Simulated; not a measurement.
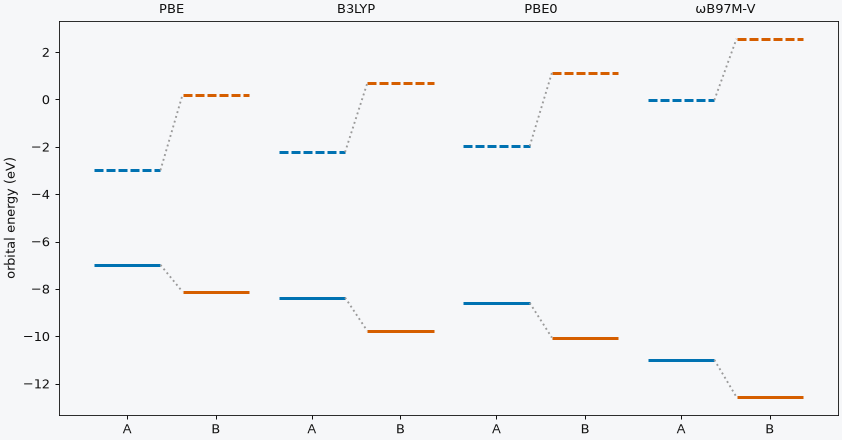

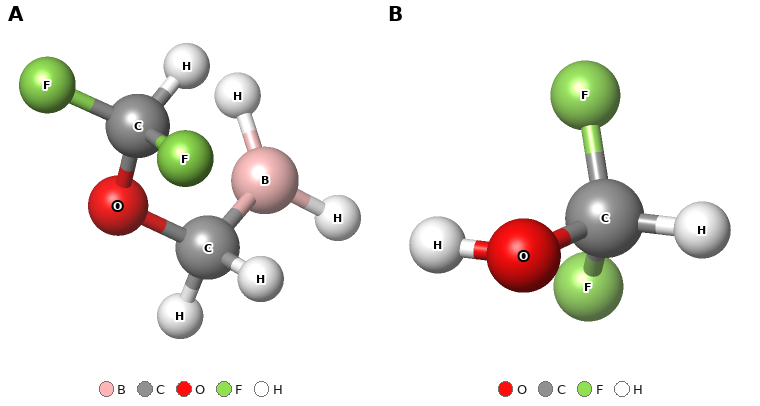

One change: A, C₂H₅BF₂O (SMILES BCOC(F)F), becomes B, CH₂F₂O (SMILES OC(F)F). CH₄B (bound through C) on O is replaced by H. HOMO (solid) and LUMO (dashed) computed in def2-TZVPP at PBE0-D4/def2-TZVP geometries, both minima by their frequencies, gas phase. Empty levels above zero depend strongly on the basis.

**What does the change do to HOMO and LUMO?**

PBE: the HOMO falls by 1.14 eV, the LUMO rises by 3.19 eV, and the separation goes from 4.00 to 8.33 eV. B3LYP: the HOMO falls by 1.41 eV, the LUMO rises by 2.90 eV, and the separation goes from 6.14 to 10.45 eV. PBE0: the HOMO falls by 1.46 eV, the LUMO rises by 3.09 eV, and the separation goes from 6.62 to 11.17 eV. ωB97M-V: the HOMO falls by 1.57 eV, the LUMO rises by 2.59 eV, and the separation goes from 10.97 to 15.13 eV.

**Do the functionals agree on the effect?**

They agree on the direction for both levels; the HOMO shift lies between −1.57 and −1.14 eV and the LUMO shift between 2.59 and 3.19 eV, while the separations themselves differ by up to 7.0 eV between functionals.

Known limits of this run: one conformer of each flexible molecule.
